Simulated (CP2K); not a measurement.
# Core excitations of 2-methylthiophene

Wanted: line positions and strengths at the C K edge of 2-methylthiophene.

Main program and level: CP2K 2026.2; linear-response TDDFT with core-valence separation, all-electron GAPW.

## 1. Starting point

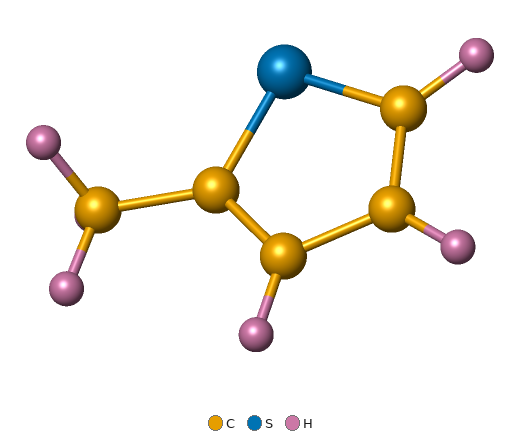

The starting structure, seen tilted (carbon orange, sulfur blue, hydrogen pink).

Bond lengths: C1–C2 1.490 Å, C2–C3 1.380 Å, C3–C4 1.425 Å, C4–C5 1.377 Å, C2–S6 1.712 Å, C5–S6 1.710 Å, C1–H7 1.095 Å, C1–H8 1.095 Å, C1–H9 1.095 Å, C3–H10 1.083 Å, C4–H11 1.083 Å, C5–H12 1.081 Å. Angles: C1–C2–C3 128.5°, C1–C2–S6 119.8°, C3–C2–S6 111.6°, C2–C1–H7 110.8°, C2–C1–H8 110.8°, C2–C1–H9 110.9°, H7–C1–H8 108.7°, H7–C1–H9 107.8°, H8–C1–H9 107.8°, C2–C3–C4 112.3°, C2–C3–H10 123.5°, C4–C3–H10 124.3°, C3–C4–C5 112.0°, C3–C4–H11 124.6°.

## 2. Relaxing the start structure

The start structure is a rough guess, built from the bonding pattern.

Input file run.inp:

```
&GLOBAL
  PROJECT mol
  RUN_TYPE GEO_OPT
  PRINT_LEVEL LOW
  PREFERRED_DIAG_LIBRARY SCALAPACK
&END GLOBAL
&MOTION
  &GEO_OPT
    OPTIMIZER BFGS
    MAX_ITER 60
    MAX_FORCE 6.0E-4
    MAX_DR 6.0E-3
    RMS_DR 3.0E-3
  &END GEO_OPT
&END MOTION
&FORCE_EVAL
  &DFT
    BASIS_SET_FILE_NAME BASIS_MOLOPT_UZH
    POTENTIAL_FILE_NAME POTENTIAL_UZH
    CHARGE 0
    &MGRID
      CUTOFF 320
      REL_CUTOFF 40
    &END MGRID
    &SCF
      EPS_SCF 1.0E-6
      MAX_SCF 60
    &END SCF
    &XC
      &XC_FUNCTIONAL PBE
      &END XC_FUNCTIONAL
    &END XC
  &END DFT
  &SUBSYS
    &CELL
      ABC 13 13 13
      PERIODIC XYZ
    &END CELL
    &TOPOLOGY
      &CENTER_COORDINATES
      &END CENTER_COORDINATES
    &END TOPOLOGY
    &COORD
      C    -1.989200    0.204400    0.017700
      C    -0.500000    0.162000    0.026100
      C     0.330400   -0.921600   -0.176500
      C     1.708600   -0.569300   -0.092200
      C     1.882500    0.770700    0.171700
      S     0.391500    1.595000    0.316200
      H    -2.373800    0.541800    0.985800
      H    -2.354300    0.883200   -0.760000
      H    -2.407500   -0.788000   -0.181000
      H    -0.032000   -1.922900   -0.376300
      H     2.530200   -1.263500   -0.218800
      H     2.813500    1.308200    0.287200
    &END COORD
    &KIND C
      BASIS_SET TZV2P-MOLOPT-PBE-GTH-q4
      POTENTIAL GTH-PBE-q4
    &END KIND
    &KIND S
      BASIS_SET TZV2P-MOLOPT-PBE-GTH-q6
      POTENTIAL GTH-PBE-q6
    &END KIND
    &KIND H
      BASIS_SET TZV2P-MOLOPT-PBE-GTH-q1
      POTENTIAL GTH-PBE-q1
    &END KIND
  &END SUBSYS
&END FORCE_EVAL
```

Started as:

```console
$ OMP_NUM_THREADS=2 cp2k.psmp -i run.inp -o run.out
```

Numbers of over 12 decimals in the logs are rounded to 6 here.

The log of the run:

```text
 [... set-up and first SCF ...]
    17 DIIS/Diag.  0.58E-06    1.2     0.00000068       -42.2025283071 -1.44E-12
  *** SCF run converged in    17 steps ***
  Electronic density on regular grids:        -31.9999999999        0.0000000001
  Core density on regular grids:               31.9999999973       -0.0000000027
  Total charge density on r-space grids:       -0.0000000027
  Total charge density g-space grids:          -0.0000000027
  Overlap energy of the core charge distribution:               2.83817e-06
[...]
Total charge density on r-space grids:       -0.0000000026
  Total charge density g-space grids:          -0.0000000026
  Overlap energy of the core charge distribution:               2.61821e-06
  Self energy of the core charge distribution:                -99.269338
  Core Hamiltonian energy:                                     29.174865
  Hartree energy:                                              40.973837
  Exchange-correlation energy:                                -13.082803
  Total energy:                                               -42.203436
 ENERGY| Total FORCE_EVAL ( QS ) energy [hartree]            -42.203436
```

Wall time 2.6 min (2 threads of Arm Neoverse V2, shared host); peak memory 1.2 GiB.

The optimisation converged. Bond lengths (Å): C1–C2 1.498, C2–C3 1.379, C2–S6 1.733, C3–C4 1.425, C4–C5 1.375, C5–S6 1.721, C–H 1.085 to 1.100.

## 3. C K edge, PBEh(45%), aug-cc-pVDZ

One atom of each bonding pattern is excited: C1 (bonded to C and 3 H), C2 (bonded to 2 C and S), C3 (bonded to 2 C and H), C4 (bonded to 2 C and H) and C5 (bonded to C, S and H).

Input file run.inp:

```
&GLOBAL
  PROJECT mol
  RUN_TYPE ENERGY
  PRINT_LEVEL LOW
  PREFERRED_DIAG_LIBRARY SCALAPACK
&END GLOBAL
&FORCE_EVAL
  &DFT
    BASIS_SET_FILE_NAME EMSL_BASIS_SETS
    POTENTIAL_FILE_NAME POTENTIAL
    AUTO_BASIS RI_XAS MEDIUM
    CHARGE 0
    &MGRID
      CUTOFF 300
      REL_CUTOFF 50
      NGRIDS 5
    &END MGRID
    &QS
      METHOD GAPW
    &END QS
    &POISSON
      PERIODIC NONE
      PSOLVER WAVELET
    &END POISSON
    &SCF
      SCF_GUESS ATOMIC
      EPS_SCF 1.0E-07
      MAX_SCF 60
    &END SCF
    &XC
      &XC_FUNCTIONAL
        &HYB_GGA_XC_PBEH
          _BETA 0.45
        &END HYB_GGA_XC_PBEH
      &END XC_FUNCTIONAL
      &HF
        FRACTION 0.45
        &MEMORY
          MAX_MEMORY 6000
        &END MEMORY
      &END HF
    &END XC
    &XAS_TDP
      &DONOR_STATES
        DEFINE_EXCITED BY_INDEX
        ATOM_LIST 1 2 3 4 5
        STATE_TYPES 1s 1s 1s 1s 1s
        N_SEARCH 10
        LOCALIZE
      &END DONOR_STATES
      TAMM_DANCOFF T
      N_EXCITED 30
      GRID C 150 200
      &KERNEL
        RI_REGION 3
        &XC_FUNCTIONAL
          &HYB_GGA_XC_PBEH
            _BETA 0.45
          &END HYB_GGA_XC_PBEH
        &END XC_FUNCTIONAL
        &EXACT_EXCHANGE
          FRACTION 0.45
        &END EXACT_EXCHANGE
      &END KERNEL
    &END XAS_TDP
    &LOCALIZE
    &END LOCALIZE
  &END DFT
  &SUBSYS
    &CELL
      ABC 14 14 14
      PERIODIC NONE
    &END CELL
    &TOPOLOGY
      &CENTER_COORDINATES
      &END CENTER_COORDINATES
    &END TOPOLOGY
    &COORD
      C    -2.005800    0.200098    0.014956
      C    -0.507679    0.177105    0.026890
      C     0.331128   -0.898666   -0.172248
      C     1.714260   -0.565529   -0.089240
      C     1.918208    0.767884    0.175222
      S     0.423295    1.608692    0.319657
      H    -2.421871    0.530116    0.977994
      H    -2.402630    0.870725   -0.761154
      H    -2.387634   -0.808979   -0.187048
      H    -0.042778   -1.901585   -0.373746
      H     2.524273   -1.280194   -0.220215
      H     2.857229    1.300334    0.288933
    &END COORD
    &KIND C
      BASIS_SET aug-cc-pVDZ
      POTENTIAL ALL
    &END KIND
    &KIND S
      BASIS_SET aug-cc-pVDZ
      POTENTIAL ALL
    &END KIND
    &KIND H
      BASIS_SET aug-cc-pVDZ
      POTENTIAL ALL
    &END KIND
  &END SUBSYS
&END FORCE_EVAL
```

The log of the run:

```text
[banner, memory and clock lines left out]
 [... set-up lines ...]
 [... banner ...]
 TOTAL NUMBERS AND MAXIMUM NUMBERS
  Total number of            - Atomic kinds:                                   3
                             - Atoms:                                         12
                             - Shell sets:                                    78
                             - Shells:                                        86
                             - Primitive Cartesian functions:                151
                             - Cartesian basis functions:                    208
                             - Spherical basis functions:                    196
  Maximum angular momentum of the orbital basis functions:                     2
 SCF PARAMETERS         Density guess:                                    ATOMIC
                        max_scf:                                              60
                        max_scf_history:                                       0
                        max_diis:                                              4
                        eps_scf:                                        1.00E-07
                        eps_scf_history:                                0.00E+00
                        eps_diis:                                       1.00E-01
                        eps_eigval:                                     1.00E-05
                        level_shift [a.u.]:                             0.000000
                        Mixing method:                           DIRECT_P_MIXING
                        No outer SCF
 Extrapolation method: initial_guess
 Number of electrons:                                                         52
 Number of occupied orbitals:                                                 26
 Number of molecular orbitals:                                                26
 Number of orbital functions:                                                196
 Number of independent orbital functions:                                    196
 SCF WAVEFUNCTION OPTIMIZATION
  Step     Update method      Time    Convergence         Total energy    Change
     1 P_Mix/Diag. 0.40E+00   16.3     1.74586533      -593.8588172038 -5.94E+02
     2 P_Mix/Diag. 0.40E+00    3.3     1.03622048      -592.9037456914  9.55E-01
     3 P_Mix/Diag. 0.40E+00    3.3     0.61879950      -592.4699935294  4.34E-01
     4 P_Mix/Diag. 0.40E+00    3.3     0.36794872      -592.2621272445  2.08E-01
     5 P_Mix/Diag. 0.40E+00    3.3     0.21817527      -592.1568274994  1.05E-01
     6 P_Mix/Diag. 0.40E+00    3.4     0.12882645      -592.1008425512  5.60E-02
     7 P_Mix/Diag. 0.40E+00    3.4     0.07564599      -592.0699264591  3.09E-02
     8 DIIS/Diag.  0.15E-02    3.4     0.05016004      -592.0523764968  1.75E-02
     9 DIIS/Diag.  0.19E-03    3.3     0.00011240      -592.0275726576  2.48E-02
    10 DIIS/Diag.  0.13E-03    3.4     0.00073091      -592.0275727212 -6.36E-08
    11 DIIS/Diag.  0.11E-03    3.4     0.00035420      -592.0275728354 -1.14E-07
    12 DIIS/Diag.  0.17E-04    3.3     0.00002427      -592.0275728648 -2.93E-08
    13 DIIS/Diag.  0.39E-05    3.3     0.00000394      -592.0275728652 -4.08E-10
    14 DIIS/Diag.  0.17E-05    3.3     0.00000238      -592.0275728652 -5.37E-11
    15 DIIS/Diag.  0.19E-05    3.3     0.00000158      -592.0275728652 -9.09E-13
    16 DIIS/Diag.  0.14E-06    3.3     0.00000034      -592.0275728652 -4.32E-12
    17 DIIS/Diag.  0.16E-06    3.3     0.00000015      -592.0275728652  0.00E+00
    18 DIIS/Diag.  0.31E-07    3.3     0.00000002      -592.0275728652 -4.55E-13
  *** SCF run converged in    18 steps ***
  Electronic density on regular grids:        -35.7382031286       16.2617968714
  Core density on regular grids:               52.0000000000       -0.0000000000
  Hard and soft densities (Lebedev):         -233.5387564200     -217.2769595706
  Total Rho_soft + Rho1_hard - Rho1_soft      -51.9999999780
  Total charge density (r-space):               0.0000000220
  Total Rho_soft + Rho0_soft (g-space):         0.0000001334
  Overlap energy of the core charge distribution:               9.49515e-06
  Self energy of the core charge distribution:               -325.970069
  Core Hamiltonian energy:                                   -262.170438
  Hartree energy:                                             108.527600
  Exchange-correlation energy:                                 -9.642648
  Hartree-Fock Exchange energy:                               -23.878126
  GAPW| Exc from hard and soft atomic rho1:                   -21.213650
  GAPW| local Eh = 1 center integrals:                        -57.680251
  Total energy:                                              -592.027573
  !===========================================================================!
  !                              XAS TDP                                      !
  !    Starting TDDFPT driven X-rays absorption spectroscopy calculations     !
  !===========================================================================!
  # Create and initialize the XAS_TDP environment
 LOCALIZE| The spread relative to a set of orbitals is computed
 LOCALIZE| Orbitals to be localized: Those with index between          1 and       10
 LOCALIZE| Spread defined by the Berry phase operator
[...]
[... set-up lines ...]
  XAS_TDP| Exact Exchange Kernel: Yes
  EXACT_EXCHANGE| Scale: 0.450
  EXACT_EXCHANGE| Potential : Coulomb
  EXACT_EXCHANGE| EPS_SCREENING: 1.0E-08
  XAS_TDP| Overlap matrix occupation:  1.00
  # Localizing core orbitals for better identification
    Spread Functional     sum_in -w_i ln(|z_in|^2)    sum_in w_i(1-|z_in|^2)
                          sum_in w_i(1-|z_in|^2)/n
    Initial Spread (Berry) :                 1.6087441504        1.6051865208
                                             0.1605186521
    Localization by iterative Jacobi rotation
    Localization  for spin   1 converged in   2895 iterations
    Spread Functional     sum_in -w_i ln(|z_in|^2)    sum_in w_i(1-|z_in|^2)
                          sum_in w_i(1-|z_in|^2)/n
    Total Spread (Berry) :                   1.2991086627        1.2971606623
                                             0.1297160662
  # Diagonalize localized MOs wrt the KS matrix in the subspace of each excited
    atom for better donor state identification.
  # Assign the relevant subset of the   10  lowest energy MOs to excited atoms
                    Associated    Associated        Distance to   MO spread (Ang^2)
  Spin  MO index    atom index     atom kind    MO center (Ang)   -w_i ln(|z_ij|^2)
     1         2             2             C          3.549E-05           2.755E-02
     1         3             5             C          3.319E-05           2.756E-02
     1         4             1             C          1.197E-05           2.757E-02
     1         5             4             C          1.116E-05           2.757E-02
     1         6             3             C          1.204E-05           2.757E-02
  # Integrating the xc kernel on the atomic grids ...
      Excited atom, natoms in RI_REGION:
                 1                    8
                 2                   10
                 3                    9
                 4                    8
                 5                    7
  # Computing the RI 3-center Coulomb integrals ...
  # Computing the RI 3-center Exchange integrals for batch    1(/   3) of 2 atoms of kind: C
  # Start of calculations for donor state of type 1s for atom   3 of kind C
    The following localized MO(s) have been associated with the donor state(s)
    based on the overlap with the components of a minimal STO basis:
                                             Spin   MO index     overlap(sum)
                                                1          6          0.97666
    The next best overlap for spin 1 is 0.00000 for MO with index    1
    Mulliken population analysis retricted to the associated MO(s) yields:
                                                  Spin  MO index     charge
                                                     1         6      0.975
    Calculations done:
    First singlet XAS excitation energy (eV):                281.832740
  # Start of calculations for donor state of type 1s for atom   4 of kind C
    The following localized MO(s) have been associated with the donor state(s)
    based on the overlap with the components of a minimal STO basis:
                                             Spin   MO index     overlap(sum)
                                                1          5          0.98113
    The next best overlap for spin 1 is 0.00000 for MO with index    1
    Mulliken population analysis retricted to the associated MO(s) yields:
                                                  Spin  MO index     charge
                                                     1         5      0.980
    Calculations done:
    First singlet XAS excitation energy (eV):                281.751410
  # Computing the RI 3-center Exchange integrals for batch    2(/   3) of 1 atoms of kind: C
  # Start of calculations for donor state of type 1s for atom   5 of kind C
    The following localized MO(s) have been associated with the donor state(s)
    based on the overlap with the components of a minimal STO basis:
                                             Spin   MO index     overlap(sum)
                                                1          3          0.98263
    The next best overlap for spin 1 is 0.00000 for MO with index    1
    Mulliken population analysis retricted to the associated MO(s) yields:
                                                  Spin  MO index     charge
                                                     1         3      0.982
    Calculations done:
    First singlet XAS excitation energy (eV):                281.883363
  # Computing the RI 3-center Exchange integrals for batch    3(/   3) of 2 atoms of kind: C
  # Start of calculations for donor state of type 1s for atom   1 of kind C
    The following localized MO(s) have been associated with the donor state(s)
    based on the overlap with the components of a minimal STO basis:
                                             Spin   MO index     overlap(sum)
                                                1          4          0.98891
    The next best overlap for spin 1 is 0.00000 for MO with index    1
    Mulliken population analysis retricted to the associated MO(s) yields:
                                                  Spin  MO index     charge
                                                     1         4      0.988
    Calculations done:
    First singlet XAS excitation energy (eV):                283.664341
  # Start of calculations for donor state of type 1s for atom   2 of kind C
    The following localized MO(s) have been associated with the donor state(s)
    based on the overlap with the components of a minimal STO basis:
                                             Spin   MO index     overlap(sum)
                                                1          2          0.98220
    The next best overlap for spin 1 is 0.00000 for MO with index    1
    Mulliken population analysis retricted to the associated MO(s) yields:
                                                  Spin  MO index     charge
                                                     1         2      0.981
    Calculations done:
    First singlet XAS excitation energy (eV):                282.081301
  !===========================================================================!
  !     End of TDDFPT driven X-rays absorption spectroscopy calculations      !
  !===========================================================================!
 ENERGY| Total FORCE_EVAL ( QS ) energy [hartree]           -592.027573
```

It took 98 s on 2 threads; peak memory 2.3 GiB; 2.8 min of CPU time.

196 basis functions. The leading line of an atom is its first one with 35 % of the strongest within 2.5 eV of its lowest line over the strength cut. The first lines with a strength over 0.0015, states within 0.01 eV together:

```csv
atom,energy (eV),states,"strength, one atom"
C1 (bonded to C and 3 H),283.66,1,0.0026
,284.03,1,0.0047
,284.69,1,0.0206
,285.17,1,0.0185
,285.39,1,0.0024
,285.87,1,0.0018
,286.18,1,0.0027
C2 (bonded to 2 C and S),282.08,1,0.0523
,284.50,1,0.0355
,285.95,1,0.0016
,286.03,1,0.0019
,286.57,1,0.0026
,286.73,1,0.0029
,287.27,1,0.0041
C3 (bonded to 2 C and H),281.83,1,0.0429
,283.91,1,0.0115
,284.14,1,0.0099
,284.80,1,0.0019
,285.11,1,0.0034
,285.18,1,0.0022
,285.59,1,0.0025
C4 (bonded to 2 C and H),281.75,1,0.0460
,284.18,1,0.0099
,284.24,1,0.0100
,284.93,1,0.0037
,285.15,1,0.0021
,285.80,1,0.0019
,286.09,1,0.0022
"C5 (bonded to C, S and H)",281.88,1,0.0490
,284.31,1,0.0302
,284.83,1,0.0134
,285.81,1,0.0041
,286.48,2,0.0033
,286.92,1,0.0021
,287.02,1,0.0042
```

On this uncorrected scale the thresholds (GW2X ionisation energy less its shift, from the run below) lie at C1 286.1, C2 286.9, C3 285.9, C4 286.0 and C5 286.6 eV; lines above them are discretised continuum.

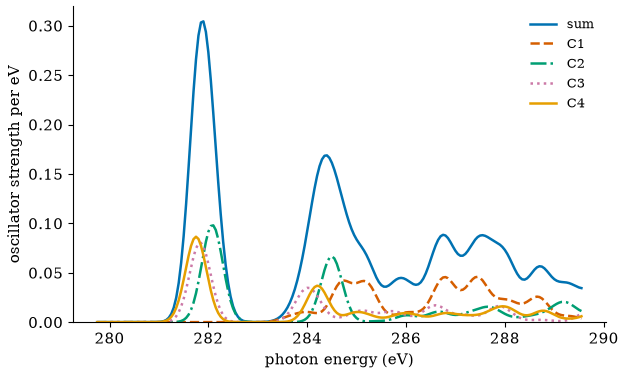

The C K spectrum of all atoms, Gaussian full width 0.5 eV.

[end of part 1 of 3]

[Banner, clock and machine lines of the logs are left out without a mark of their own.]

[Logs are printed without paths, hosts, clocks, repeated set-up lines and the standing remarks that a program may print on its own settings, such as how far it seeks lower states.]

[Hosts, paths, dates, database ids (printed as entryN), source tags and the programs' standing remarks are cut or masked in the printed files.]
